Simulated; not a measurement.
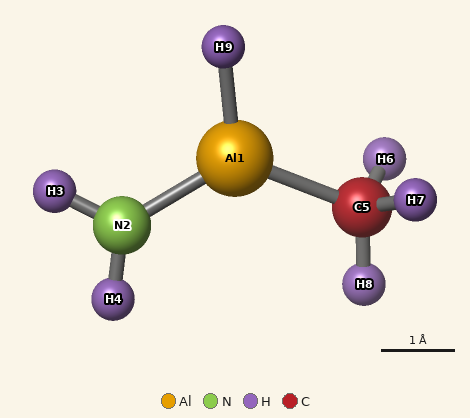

*The structure as given in the input (ball-and-stick view, seen at a tilt; atoms are numbered from 1 in the order of the input). Sticks mark near contacts.*

Bond lengths as drawn: Al–C 1.97 Å, Al–H 1.61 Å, Al–N 1.82 Å, C–H 1.10 to 1.13 Å and H–N 1.05 Å.

## Run report: CH₆AlN, molecular dynamics (part 1 of 3)

The run: molecular dynamics of CH₆AlN. Method and program: RKS PBE-D4/6-31G*.

It belongs to a series of runs on one base structure; here: dynamics from the last frame of an earlier run. Figures and captions count atoms from 1; the log counts them from 0 in places.

**Log**
```
Engine: dft, aarch64-unknown-linux-gnu
Functional definition: PBE
  parameter kappa = 0.804
  parameter beta = 0.06672455060314922
  exchange = pbe_x(kappa = kappa, mu = beta*pi^2/3)
  correlation = pbe_c(beta = beta)
823 factors; their error is unknown
mean field evaluation 1: about -9200.4534 eV, gradient 8.1e1 eV
mean field evaluation 2: about -9152.1949 eV, gradient 1.4e2 eV
mean field evaluation 4: about -9214.1724 eV, gradient 1.4e1 eV
mean field evaluation 8: about -9214.6321 eV, gradient 2.1e-1 eV
mean field evaluation 16: about -9214.6322 eV, gradient 4.1e-5 eV
mean field -9214.63215656 eV, -338.6314858518 hartree, gradient 4.1e-5 eV, S^2 0.000000; 0 other end points of the search recorded, 0 dependent functions left out
the calculation of the forces begins
reference -9214.63219639 eV, -338.6314873155 hartree; 16, 16 occupied and 45, 45 virtual orbitals, 823 factors
md step     0: t =     0.00 fs  T =   500.0 K  F+E_penalty+E_count = -9214.75012447 eV  E_kin = 0.452410 eV  conserved = -9214.29771447 eV  (26 SCF iters)
these checks for a lower state are left out or cut short: starts, cluster_reference, orbital_swaps, neighbouring_geometries, increment
823 factors; their error is unknown
mean field -9214.64844306 eV, -338.6320843695 hartree, gradient 9.5e-6 eV, S^2 0.000000; 0 other end points of the search recorded, 0 dependent functions left out
the calculation of the forces begins
reference -9214.64848299 eV, -338.6320858367 hartree; 16, 16 occupied and 45, 45 virtual orbitals, 823 factors
md step     1: t =     0.50 fs  T =   517.0 K  F+E_penalty+E_count = -9214.76639723 eV  E_kin = 0.467795 eV  conserved = -9214.29860247 eV  (29 SCF iters, 3 dispersion substeps)
[... from here on the SCF iterations and repeated set-up lines of each step are left out, up to the last step ...]
md step     2: t =     1.00 fs  T =   487.7 K  F+E_penalty+E_count = -9214.73989834 eV  E_kin = 0.441300 eV  conserved = -9214.29859844 eV  (29 SCF iters, 3 dispersion substeps)
md step     3: t =     1.50 fs  T =   415.4 K  F+E_penalty+E_count = -9214.67317753 eV  E_kin = 0.375867 eV  conserved = -9214.29731014 eV  (29 SCF iters, 3 dispersion substeps)
md step     4: t =     2.00 fs  T =   323.8 K  F+E_penalty+E_count = -9214.58811403 eV  E_kin = 0.293016 eV  conserved = -9214.29509781 eV  (27 SCF iters, 3 dispersion substeps)
md step     5: t =     2.50 fs  T =   250.0 K  F+E_penalty+E_count = -9214.51943357 eV  E_kin = 0.226179 eV  conserved = -9214.29325519 eV  (28 SCF iters, 3 dispersion substeps)
md step     6: t =     3.00 fs  T =   223.4 K  F+E_penalty+E_count = -9214.49522208 eV  E_kin = 0.202123 eV  conserved = -9214.29310152 eV  (28 SCF iters, 3 dispersion substeps)
md step     7: t =     3.50 fs  T =   246.7 K  F+E_penalty+E_count = -9214.51792249 eV  E_kin = 0.223257 eV  conserved = -9214.29466960 eV  (28 SCF iters, 3 dispersion substeps)
md step     8: t =     4.00 fs  T =   295.3 K  F+E_penalty+E_count = -9214.56389198 eV  E_kin = 0.267216 eV  conserved = -9214.29668272 eV  (28 SCF iters, 3 dispersion substeps)
md step     9: t =     4.50 fs  T =   336.0 K  F+E_penalty+E_count = -9214.60181195 eV  E_kin = 0.303978 eV  conserved = -9214.29784518 eV  (28 SCF iters, 3 dispersion substeps)
md step    10: t =     5.00 fs  T =   347.4 K  F+E_penalty+E_count = -9214.61210637 eV  E_kin = 0.314327 eV  conserved = -9214.29779459 eV  (28 SCF iters, 3 dispersion substeps)
md step    11: t =     5.50 fs  T =   327.5 K  F+E_penalty+E_count = -9214.59331492 eV  E_kin = 0.296371 eV  conserved = -9214.29696471 eV  (29 SCF iters, 3 dispersion substeps)
md step    12: t =     6.00 fs  T =   287.9 K  F+E_penalty+E_count = -9214.55645639 eV  E_kin = 0.260518 eV  conserved = -9214.29596495 eV  (29 SCF iters, 3 dispersion substeps)
md step    13: t =     6.50 fs  T =   244.2 K  F+E_penalty+E_count = -9214.51607937 eV  E_kin = 0.220949 eV  conserved = -9214.29516216 eV  (28 SCF iters, 3 dispersion substeps)
md step    14: t =     7.00 fs  T =   209.8 K  F+E_penalty+E_count = -9214.48439935 eV  E_kin = 0.189794 eV  conserved = -9214.29464185 eV  (29 SCF iters, 3 dispersion substeps)
md step    15: t =     7.50 fs  T =   193.6 K  F+E_penalty+E_count = -9214.46951786 eV  E_kin = 0.175186 eV  conserved = -9214.29437334 eV  (30 SCF iters, 3 dispersion substeps)
md step    16: t =     8.00 fs  T =   200.3 K  F+E_penalty+E_count = -9214.47555054 eV  E_kin = 0.181243 eV  conserved = -9214.29435475 eV  (30 SCF iters, 3 dispersion substeps)
md step    17: t =     8.50 fs  T =   229.9 K  F+E_penalty+E_count = -9214.50257552 eV  E_kin = 0.207994 eV  conserved = -9214.29463519 eV  (30 SCF iters, 3 dispersion substeps)
md step    18: t =     9.00 fs  T =   277.2 K  F+E_penalty+E_count = -9214.54598894 eV  E_kin = 0.250804 eV  conserved = -9214.29524700 eV  (27 SCF iters, 3 dispersion substeps)
md step    19: t =     9.50 fs  T =   331.8 K  F+E_penalty+E_count = -9214.59624304 eV  E_kin = 0.300209 eV  conserved = -9214.29610685 eV  (27 SCF iters, 3 dispersion substeps)
md step    20: t =    10.00 fs  T =   379.6 K  F+E_penalty+E_count = -9214.64038046 eV  E_kin = 0.343510 eV  conserved = -9214.29695673 eV  (27 SCF iters, 3 dispersion substeps)
md step    21: t =    10.50 fs  T =   407.6 K  F+E_penalty+E_count = -9214.66612525 eV  E_kin = 0.368806 eV  conserved = -9214.29742176 eV  (28 SCF iters, 3 dispersion substeps)
md step    22: t =    11.00 fs  T =   409.3 K  F+E_penalty+E_count = -9214.66745915 eV  E_kin = 0.370332 eV  conserved = -9214.29724544 eV  (27 SCF iters, 3 dispersion substeps)
md step    23: t =    11.50 fs  T =   388.7 K  F+E_penalty+E_count = -9214.64811463 eV  E_kin = 0.351669 eV  conserved = -9214.29658001 eV  (28 SCF iters, 3 dispersion substeps)
md step    24: t =    12.00 fs  T =   357.2 K  F+E_penalty+E_count = -9214.61901543 eV  E_kin = 0.323217 eV  conserved = -9214.29594894 eV  (28 SCF iters, 3 dispersion substeps)
md step    25: t =    12.50 fs  T =   326.1 K  F+E_penalty+E_count = -9214.59060190 eV  E_kin = 0.295044 eV  conserved = -9214.29572280 eV  (27 SCF iters, 3 dispersion substeps)
md step    26: t =    13.00 fs  T =   300.4 K  F+E_penalty+E_count = -9214.56737448 eV  E_kin = 0.271807 eV  conserved = -9214.29574713 eV  (28 SCF iters, 3 dispersion substeps)
md step    27: t =    13.50 fs  T =   280.9 K  F+E_penalty+E_count = -9214.54966173 eV  E_kin = 0.254161 eV  conserved = -9214.29569396 eV  (27 SCF iters, 3 dispersion substeps)
md step    28: t =    14.00 fs  T =   268.2 K  F+E_penalty+E_count = -9214.53804445 eV  E_kin = 0.242699 eV  conserved = -9214.29555214 eV  (27 SCF iters, 3 dispersion substeps)
md step    29: t =    14.50 fs  T =   263.6 K  F+E_penalty+E_count = -9214.53381002 eV  E_kin = 0.238492 eV  conserved = -9214.29553865 eV  (27 SCF iters, 3 dispersion substeps)
md step    30: t =    15.00 fs  T =   266.1 K  F+E_penalty+E_count = -9214.53623494 eV  E_kin = 0.240733 eV  conserved = -9214.29573607 eV  (27 SCF iters, 3 dispersion substeps)
md step    31: t =    15.50 fs  T =   271.6 K  F+E_penalty+E_count = -9214.54150268 eV  E_kin = 0.245750 eV  conserved = -9214.29600259 eV  (28 SCF iters, 3 dispersion substeps)
md step    32: t =    16.00 fs  T =   275.1 K  F+E_penalty+E_count = -9214.54474382 eV  E_kin = 0.248871 eV  conserved = -9214.29613845 eV  (28 SCF iters, 3 dispersion substeps)
md step    33: t =    16.50 fs  T =   273.3 K  F+E_penalty+E_count = -9214.54301818 eV  E_kin = 0.247253 eV  conserved = -9214.29604770 eV  (28 SCF iters, 3 dispersion substeps)
md step    34: t =    17.00 fs  T =   266.8 K  F+E_penalty+E_count = -9214.53686239 eV  E_kin = 0.241382 eV  conserved = -9214.29578008 eV  (29 SCF iters, 3 dispersion substeps)
md step    35: t =    17.50 fs  T =   259.2 K  F+E_penalty+E_count = -9214.52966172 eV  E_kin = 0.234499 eV  conserved = -9214.29547980 eV  (28 SCF iters, 3 dispersion substeps)
md step    36: t =    18.00 fs  T =   254.8 K  F+E_penalty+E_count = -9214.52554272 eV  E_kin = 0.230577 eV  conserved = -9214.29530040 eV  (28 SCF iters, 3 dispersion substeps)
md step    37: t =    18.50 fs  T =   256.5 K  F+E_penalty+E_count = -9214.52707278 eV  E_kin = 0.232096 eV  conserved = -9214.29532920 eV  (28 SCF iters, 3 dispersion substeps)
md step    38: t =    19.00 fs  T =   263.9 K  F+E_penalty+E_count = -9214.53395828 eV  E_kin = 0.238795 eV  conserved = -9214.29553488 eV  (26 SCF iters, 3 dispersion substeps)
md step    39: t =    19.50 fs  T =   274.3 K  F+E_penalty+E_count = -9214.54355565 eV  E_kin = 0.248196 eV  conserved = -9214.29575145 eV  (28 SCF iters, 3 dispersion substeps)
md step    40: t =    20.00 fs  T =   285.2 K  F+E_penalty+E_count = -9214.55336480 eV  E_kin = 0.258035 eV  conserved = -9214.29574362 eV  (28 SCF iters, 3 dispersion substeps)
md step    41: t =    20.50 fs  T =   297.7 K  F+E_penalty+E_count = -9214.56434207 eV  E_kin = 0.269367 eV  conserved = -9214.29541210 eV  (28 SCF iters, 3 dispersion substeps)
md step    42: t =    21.00 fs  T =   317.6 K  F+E_penalty+E_count = -9214.58194752 eV  E_kin = 0.287374 eV  conserved = -9214.29503488 eV  (29 SCF iters, 3 dispersion substeps)
md step    43: t =    21.50 fs  T =   350.4 K  F+E_penalty+E_count = -9214.61172055 eV  E_kin = 0.317020 eV  conserved = -9214.29518987 eV  (28 SCF iters, 3 dispersion substeps)
md step    44: t =    22.00 fs  T =   392.7 K  F+E_penalty+E_count = -9214.65100511 eV  E_kin = 0.355359 eV  conserved = -9214.29616735 eV  (27 SCF iters, 3 dispersion substeps)
md step    45: t =    22.50 fs  T =   429.1 K  F+E_penalty+E_count = -9214.68519278 eV  E_kin = 0.388283 eV  conserved = -9214.29746692 eV  (28 SCF iters, 3 dispersion substeps)
md step    46: t =    23.00 fs  T =   439.5 K  F+E_penalty+E_count = -9214.69518189 eV  E_kin = 0.397644 eV  conserved = -9214.29813296 eV  (28 SCF iters, 3 dispersion substeps)
md step    47: t =    23.50 fs  T =   413.6 K  F+E_penalty+E_count = -9214.67120985 eV  E_kin = 0.374227 eV  conserved = -9214.29761500 eV  (28 SCF iters, 3 dispersion substeps)
md step    48: t =    24.00 fs  T =   359.6 K  F+E_penalty+E_count = -9214.62091178 eV  E_kin = 0.325359 eV  conserved = -9214.29621905 eV  (28 SCF iters, 3 dispersion substeps)
md step    49: t =    24.50 fs  T =   299.3 K  F+E_penalty+E_count = -9214.56495560 eV  E_kin = 0.270835 eV  conserved = -9214.29481669 eV  (28 SCF iters, 3 dispersion substeps)
md step    50: t =    25.00 fs  T =   255.1 K  F+E_penalty+E_count = -9214.52428558 eV  E_kin = 0.230839 eV  conserved = -9214.29416753 eV  (28 SCF iters, 3 dispersion substeps)
md step    51: t =    25.50 fs  T =   237.8 K  F+E_penalty+E_count = -9214.50881983 eV  E_kin = 0.215144 eV  conserved = -9214.29442047 eV  (28 SCF iters, 3 dispersion substeps)
md step    52: t =    26.00 fs  T =   243.7 K  F+E_penalty+E_count = -9214.51493099 eV  E_kin = 0.220537 eV  conserved = -9214.29516163 eV  (28 SCF iters, 3 dispersion substeps)
md step    53: t =    26.50 fs  T =   261.0 K  F+E_penalty+E_count = -9214.53123507 eV  E_kin = 0.236166 eV  conserved = -9214.29586199 eV  (28 SCF iters, 3 dispersion substeps)
md step    54: t =    27.00 fs  T =   277.4 K  F+E_penalty+E_count = -9214.54641681 eV  E_kin = 0.250987 eV  conserved = -9214.29625069 eV  (28 SCF iters, 3 dispersion substeps)
md step    55: t =    27.50 fs  T =   285.2 K  F+E_penalty+E_count = -9214.55359634 eV  E_kin = 0.258092 eV  conserved = -9214.29635466 eV  (28 SCF iters, 3 dispersion substeps)
md step    56: t =    28.00 fs  T =   281.8 K  F+E_penalty+E_count = -9214.55038044 eV  E_kin = 0.254946 eV  conserved = -9214.29631440 eV  (28 SCF iters, 3 dispersion substeps)
md step    57: t =    28.50 fs  T =   267.2 K  F+E_penalty+E_count = -9214.53709020 eV  E_kin = 0.241805 eV  conserved = -9214.29619545 eV  (26 SCF iters, 3 dispersion substeps)
md step    58: t =    29.00 fs  T =   244.1 K  F+E_penalty+E_count = -9214.51589163 eV  E_kin = 0.220907 eV  conserved = -9214.29592329 eV  (28 SCF iters, 3 dispersion substeps)
md step    59: t =    29.50 fs  T =   218.1 K  F+E_penalty+E_count = -9214.49177536 eV  E_kin = 0.197359 eV  conserved = -9214.29538156 eV  (29 SCF iters, 3 dispersion substeps)
md step    60: t =    30.00 fs  T =   199.2 K  F+E_penalty+E_count = -9214.47389733 eV  E_kin = 0.180251 eV  conserved = -9214.29463564 eV  (29 SCF iters, 3 dispersion substeps)
md step    61: t =    30.50 fs  T =   200.1 K  F+E_penalty+E_count = -9214.47409326 eV  E_kin = 0.181022 eV  conserved = -9214.29408431 eV  (28 SCF iters, 3 dispersion substeps)
md step    62: t =    31.00 fs  T =   229.3 K  F+E_penalty+E_count = -9214.50072128 eV  E_kin = 0.207518 eV  conserved = -9214.29424309 eV  (28 SCF iters, 3 dispersion substeps)
md step    63: t =    31.50 fs  T =   284.2 K  F+E_penalty+E_count = -9214.55125439 eV  E_kin = 0.257107 eV  conserved = -9214.29521912 eV  (29 SCF iters, 3 dispersion substeps)
md step    64: t =    32.00 fs  T =   348.8 K  F+E_penalty+E_count = -9214.61097417 eV  E_kin = 0.315595 eV  conserved = -9214.29649107 eV  (28 SCF iters, 3 dispersion substeps)
md step    65: t =    32.50 fs  T =   402.8 K  F+E_penalty+E_count = -9214.66062999 eV  E_kin = 0.364435 eV  conserved = -9214.29735533 eV  (28 SCF iters, 3 dispersion substeps)
md step    66: t =    33.00 fs  T =   431.6 K  F+E_penalty+E_count = -9214.68679657 eV  E_kin = 0.390494 eV  conserved = -9214.29751723 eV  (28 SCF iters, 3 dispersion substeps)
md step    67: t =    33.50 fs  T =   431.7 K  F+E_penalty+E_count = -9214.68655781 eV  E_kin = 0.390654 eV  conserved = -9214.29717452 eV  (28 SCF iters, 3 dispersion substeps)
md step    68: t =    34.00 fs  T =   408.6 K  F+E_penalty+E_count = -9214.66503894 eV  E_kin = 0.369726 eV  conserved = -9214.29663949 eV  (27 SCF iters, 3 dispersion substeps)
md step    69: t =    34.50 fs  T =   371.6 K  F+E_penalty+E_count = -9214.63088608 eV  E_kin = 0.336233 eV  conserved = -9214.29603153 eV  (28 SCF iters, 3 dispersion substeps)
md step    70: t =    35.00 fs  T =   331.7 K  F+E_penalty+E_count = -9214.59408003 eV  E_kin = 0.300140 eV  conserved = -9214.29536512 eV  (28 SCF iters, 3 dispersion substeps)
md step    71: t =    35.50 fs  T =   300.4 K  F+E_penalty+E_count = -9214.56515415 eV  E_kin = 0.271826 eV  conserved = -9214.29479599 eV  (28 SCF iters, 3 dispersion substeps)
md step    72: t =    36.00 fs  T =   286.9 K  F+E_penalty+E_count = -9214.55267030 eV  E_kin = 0.259575 eV  conserved = -9214.29460396 eV  (29 SCF iters, 3 dispersion substeps)
md step    73: t =    36.50 fs  T =   293.8 K  F+E_penalty+E_count = -9214.55921985 eV  E_kin = 0.265847 eV  conserved = -9214.29492217 eV  (28 SCF iters, 3 dispersion substeps)
md step    74: t =    37.00 fs  T =   315.6 K  F+E_penalty+E_count = -9214.57958818 eV  E_kin = 0.285588 eV  conserved = -9214.29559266 eV  (28 SCF iters, 3 dispersion substeps)
md step    75: t =    37.50 fs  T =   340.9 K  F+E_penalty+E_count = -9214.60310398 eV  E_kin = 0.308438 eV  conserved = -9214.29630525 eV  (28 SCF iters, 3 dispersion substeps)
md step    76: t =    38.00 fs  T =   357.2 K  F+E_penalty+E_count = -9214.61835252 eV  E_kin = 0.323247 eV  conserved = -9214.29679568 eV  (26 SCF iters, 3 dispersion substeps)
md step    77: t =    38.50 fs  T =   356.2 K  F+E_penalty+E_count = -9214.61742910 eV  E_kin = 0.322270 eV  conserved = -9214.29690159 eV  (28 SCF iters, 3 dispersion substeps)
md step    78: t =    39.00 fs  T =   335.9 K  F+E_penalty+E_count = -9214.59867102 eV  E_kin = 0.303921 eV  conserved = -9214.29654398 eV  (28 SCF iters, 3 dispersion substeps)
md step    79: t =    39.50 fs  T =   302.7 K  F+E_penalty+E_count = -9214.56784444 eV  E_kin = 0.273900 eV  conserved = -9214.29578584 eV  (28 SCF iters, 3 dispersion substeps)
md step    80: t =    40.00 fs  T =   269.5 K  F+E_penalty+E_count = -9214.53687302 eV  E_kin = 0.243817 eV  conserved = -9214.29494080 eV  (28 SCF iters, 3 dispersion substeps)
md step    81: t =    40.50 fs  T =   250.1 K  F+E_penalty+E_count = -9214.51882948 eV  E_kin = 0.226268 eV  conserved = -9214.29448693 eV  (28 SCF iters, 3 dispersion substeps)
md step    82: t =    41.00 fs  T =   252.1 K  F+E_penalty+E_count = -9214.52081557 eV  E_kin = 0.228098 eV  conserved = -9214.29468189 eV  (28 SCF iters, 3 dispersion substeps)
md step    83: t =    41.50 fs  T =   273.0 K  F+E_penalty+E_count = -9214.54026393 eV  E_kin = 0.247002 eV  conserved = -9214.29526877 eV  (28 SCF iters, 3 dispersion substeps)
md step    84: t =    42.00 fs  T =   303.9 K  F+E_penalty+E_count = -9214.56859915 eV  E_kin = 0.274930 eV  conserved = -9214.29572254 eV  (28 SCF iters, 3 dispersion substeps)
md step    85: t =    42.50 fs  T =   337.1 K  F+E_penalty+E_count = -9214.59872587 eV  E_kin = 0.305033 eV  conserved = -9214.29579810 eV  (28 SCF iters, 3 dispersion substeps)
md step    86: t =    43.00 fs  T =   370.4 K  F+E_penalty+E_count = -9214.62869075 eV  E_kin = 0.335125 eV  conserved = -9214.29572939 eV  (28 SCF iters, 3 dispersion substeps)
md step    87: t =    43.50 fs  T =   403.4 K  F+E_penalty+E_count = -9214.65862546 eV  E_kin = 0.364962 eV  conserved = -9214.29589206 eV  (28 SCF iters, 3 dispersion substeps)
md step    88: t =    44.00 fs  T =   432.7 K  F+E_penalty+E_count = -9214.68558367 eV  E_kin = 0.391519 eV  conserved = -9214.29636291 eV  (28 SCF iters, 3 dispersion substeps)
md step    89: t =    44.50 fs  T =   450.9 K  F+E_penalty+E_count = -9214.70247513 eV  E_kin = 0.408001 eV  conserved = -9214.29684736 eV  (28 SCF iters, 3 dispersion substeps)
md step    90: t =    45.00 fs  T =   450.7 K  F+E_penalty+E_count = -9214.70227562 eV  E_kin = 0.407763 eV  conserved = -9214.29696160 eV  (28 SCF iters, 3 dispersion substeps)
md step    91: t =    45.50 fs  T =   430.6 K  F+E_penalty+E_count = -9214.68359203 eV  E_kin = 0.389580 eV  conserved = -9214.29653568 eV  (28 SCF iters, 3 dispersion substeps)
md step    92: t =    46.00 fs  T =   397.9 K  F+E_penalty+E_count = -9214.65312799 eV  E_kin = 0.359992 eV  conserved = -9214.29573016 eV  (28 SCF iters, 3 dispersion substeps)
md step    93: t =    46.50 fs  T =   365.7 K  F+E_penalty+E_count = -9214.62320553 eV  E_kin = 0.330900 eV  conserved = -9214.29496517 eV  (28 SCF iters, 3 dispersion substeps)
md step    94: t =    47.00 fs  T =   346.5 K  F+E_penalty+E_count = -9214.60546023 eV  E_kin = 0.313500 eV  conserved = -9214.29468124 eV  (28 SCF iters, 3 dispersion substeps)
md step    95: t =    47.50 fs  T =   345.0 K  F+E_penalty+E_count = -9214.60436829 eV  E_kin = 0.312126 eV  conserved = -9214.29502350 eV  (26 SCF iters, 3 dispersion substeps)
md step    96: t =    48.00 fs  T =   356.2 K  F+E_penalty+E_count = -9214.61517274 eV  E_kin = 0.322311 eV  conserved = -9214.29570481 eV  (28 SCF iters, 3 dispersion substeps)
md step    97: t =    48.50 fs  T =   369.9 K  F+E_penalty+E_count = -9214.62805264 eV  E_kin = 0.334730 eV  conserved = -9214.29623006 eV  (28 SCF iters, 3 dispersion substeps)
md step    98: t =    49.00 fs  T =   377.9 K  F+E_penalty+E_count = -9214.63525351 eV  E_kin = 0.341910 eV  conserved = -9214.29631789 eV  (28 SCF iters, 3 dispersion substeps)
md step    99: t =    49.50 fs  T =   378.0 K  F+E_penalty+E_count = -9214.63514712 eV  E_kin = 0.342056 eV  conserved = -9214.29613417 eV  (28 SCF iters, 3 dispersion substeps)
md step   100: t =    50.00 fs  T =   372.5 K  F+E_penalty+E_count = -9214.62997550 eV  E_kin = 0.337014 eV  conserved = -9214.29607258 eV  (27 SCF iters, 3 dispersion substeps)
md step   101: t =    50.50 fs  T =   361.8 K  F+E_penalty+E_count = -9214.62047520 eV  E_kin = 0.327396 eV  conserved = -9214.29625650 eV  (27 SCF iters, 3 dispersion substeps)
md step   102: t =    51.00 fs  T =   343.9 K  F+E_penalty+E_count = -9214.60430919 eV  E_kin = 0.311212 eV  conserved = -9214.29633955 eV  (27 SCF iters, 3 dispersion substeps)
md step   103: t =    51.50 fs  T =   318.6 K  F+E_penalty+E_count = -9214.58090409 eV  E_kin = 0.288287 eV  conserved = -9214.29592113 eV  (27 SCF iters, 3 dispersion substeps)
md step   104: t =    52.00 fs  T =   293.0 K  F+E_penalty+E_count = -9214.55685908 eV  E_kin = 0.265118 eV  conserved = -9214.29510248 eV  (27 SCF iters, 3 dispersion substeps)
md step   105: t =    52.50 fs  T =   279.9 K  F+E_penalty+E_count = -9214.54427597 eV  E_kin = 0.253215 eV  conserved = -9214.29447667 eV  (27 SCF iters, 3 dispersion substeps)
```

Time and hardware: the PBE-D4/6-31G* dynamics run behind this (9 atoms in its input) needed 7 min on one thread of Arm Neoverse V1, with a peak memory of 0.11 GiB. Command: `dft run input.yaml --threads 1 --pin off --max-ram 2048MiB --backend cpu --events-out ev --progress --plain --runs-dir out`. The host was shared, and the program was a development build.
